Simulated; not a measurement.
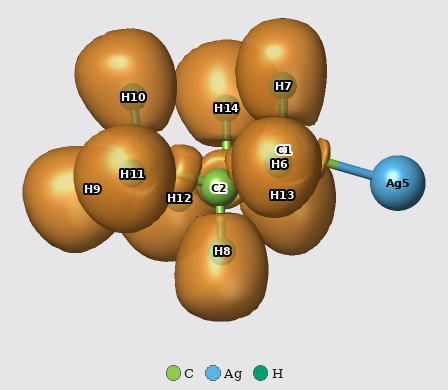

The picture shows: C$_{4}$H$_{9}$Ag (SMILES CC(C)[CH2][Ag]). Isosurface of the ELF at 0.75 (orange), seen from one side. Only the valence region is drawn (cores and ρ < 0.01 e/Å³ removed).

Geometry: PBE0-D3(BJ)/def2-SVP; core potentials replace the inner electrons of Ag.

The calculation used isolated molecule in a Gaussian basis; Kohn-Sham density functional theory, functional PBE0.

The calculation's input:

```
crystal:
  periodic: [false, false, false]
  atoms:
    - {symbol: C, position_ang: [0.152496, -0.074150, -1.476050]}
    - {symbol: C, position_ang: [-0.739518, 0.789653, -0.595827]}
    - {symbol: C, position_ang: [-2.186156, 0.290484, -0.671783]}
    - {symbol: C, position_ang: [-0.270011, 0.836416, 0.853205]}
    - {symbol: Ag, position_ang: [2.178772, 0.499402, -1.542976]}
    - {symbol: H, position_ang: [-0.179450, -0.067214, -2.525979]}
    - {symbol: H, position_ang: [0.166291, -1.120917, -1.127346]}
    - {symbol: H, position_ang: [-0.726845, 1.821838, -0.990018]}
    - {symbol: H, position_ang: [-2.862710, 0.926611, -0.077770]}
    - {symbol: H, position_ang: [-2.263883, -0.738255, -0.281845]}
    - {symbol: H, position_ang: [-2.554381, 0.282198, -1.709171]}
    - {symbol: H, position_ang: [-0.944917, 1.441614, 1.479077]}
    - {symbol: H, position_ang: [0.742990, 1.263903, 0.928494]}
    - {symbol: H, position_ang: [-0.233561, -0.178044, 1.284922]}
basis:
  gaussian:
    orbitals: def2-SVPD
magnetization:
  spin_polarized: false
  initial_magnetization: 0
output: {forces: true, orbitals: {seedname: orbitals}}
hamiltonian:
  xc: {name: PBE0}
```

Launched as:

```sh
dft run input.yaml --threads 2 --pin off --max-ram 4350MiB --events-out events.jsonl --progress --plain --runs-dir runs
```

> Where are the electrons localised?

The surface consists of three regions between bonded C–C atoms (shared pairs), nine regions around hydrogen nuclei and one lobe of the valence shell of C pointing towards Ag (polar bonds). Along the contacts the grid gives the following. C–C (1.52 Å): the ELF peaks at about 0.95 between the atoms (localised, covalent bonding). C–Ag (2.11 Å): the ELF peaks at about 0.85 in the valence shell of C, 0.7 Å from its nucleus, and is about 0.30 at the midpoint.

Run time: the run behind this (14 atoms in its input) took 13 s of wall time on 2 threads of Intel Xeon at 2.5 GHz (Skylake/Cascade Lake). The host was shared, and the program was a development build.
